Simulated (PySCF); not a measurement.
# Run report: HS2 (charge +1), single-point calculation

- system: HS2, charge +1, multiplicity 3
- method: UKS B3LYP-D4/def2-TZVPP (PySCF 2.14.0)

The geometry comes from this level: PBE0-D4/def2-TZVPP.

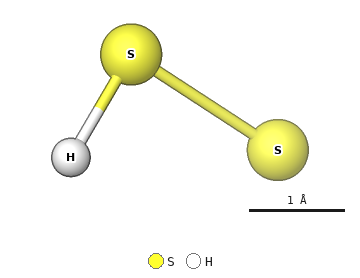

*The structure (ball-and-stick view, seen at a tilt).*

Bond lengths as drawn: H–S 1.36 Å and S–S 1.95 Å.

**Input**
```python
import json, numpy as np
from pyscf import gto, scf, dft, mp, cc, lib
mol = gto.M(atom="""
S      0.804540    -0.532133     0.000248
S     -0.805952     0.571784    -0.000510
H     -1.672719    -0.480703     0.009780
""", basis='def2-TZVPP', charge=1, spin=2, verbose=3, max_memory=4000)
def mean_field(mol):
    mf = dft.UKS(mol, xc='b3lyp').density_fit()
    mf.grids.level = 3
    mf.disp = "d4"
    mf.conv_tol = 1e-9; mf.chkfile = None; mf.max_cycle = 100
    return mf
last = {}
def solved(mol):
    mf = mean_field(mol); mf.kernel(last.get('dm'))
    if not mf.converged: mf = mf.newton().run(mf.mo_coeff, mf.mo_occ).undo_soscf()
    for _ in range(2 if mol.verbose or not last else 0):   # follow an internal instability downhill
        mo, _, stable, _ = mf.stability(return_status=True)
        if stable: break
        mf.kernel(mf.make_rdm1(mo, mf.mo_occ))
        if not mf.converged: mf = mf.newton().run(mf.mo_coeff, mf.mo_occ).undo_soscf()
    assert mf.converged
    last['dm'] = mf.make_rdm1()
    return mf
out = {}
def energy(mol, gradient=False):
    mf = out['mf'] = solved(mol)
    e = mf.e_tot
    out.update(e=e, ref=mf.e_tot)
    if not gradient: return e
    return e, mf.nuc_grad_method().kernel()
print('Total energy: %.8f Eh' % energy(mol))
mf = out.pop('mf')
out['s2'] = mf.spin_square()[0]
out['dipole'] = mf.dip_moment(unit='Debye').tolist()
out['x'] = mol.atom_coords(unit='angstrom').tolist()
json.dump(out, open('result.json', 'w'))
```

Command:
```bash
OMP_NUM_THREADS=2 python input.py
```

**Output**
```
WARN: HOMO -0.222710548994932 >= LUMO -0.268775670681404
converged SCF energy = -796.678828037315  <S^2> = 2.0079336  2S+1 = 3.0052844
<class 'pyscf.df.df_jk.DFUKS'> wavefunction is stable in the internal stability analysis
Total energy: -796.67882804 Eh
WARN: System has nonzero charge 1; the dipole moment is origin-dependent.
Location of origin: [0. 0. 0.]
Dipole moment(X, Y, Z, Debye): -1.12038, -0.71638,  0.00909
```

**Results in brief**

```json
{"quantity": "outcome", "value": "converged"}
{"quantity": "total energy", "value": "−21678.7353 eV"}
{"quantity": "⟨S²⟩", "value": "2.008"}
{"quantity": "SCF solution under orbital rotations", "value": "stable"}
{"quantity": "hardware", "value": "2 threads of Intel Xeon @ 2.50GHz (Skylake/Cascade Lake), 189 GiB of memory available, shared host"}
{"quantity": "wall time", "value": "71 s (CPU time 2 min)"}
{"quantity": "peak memory", "value": "1.5 GiB"}
```
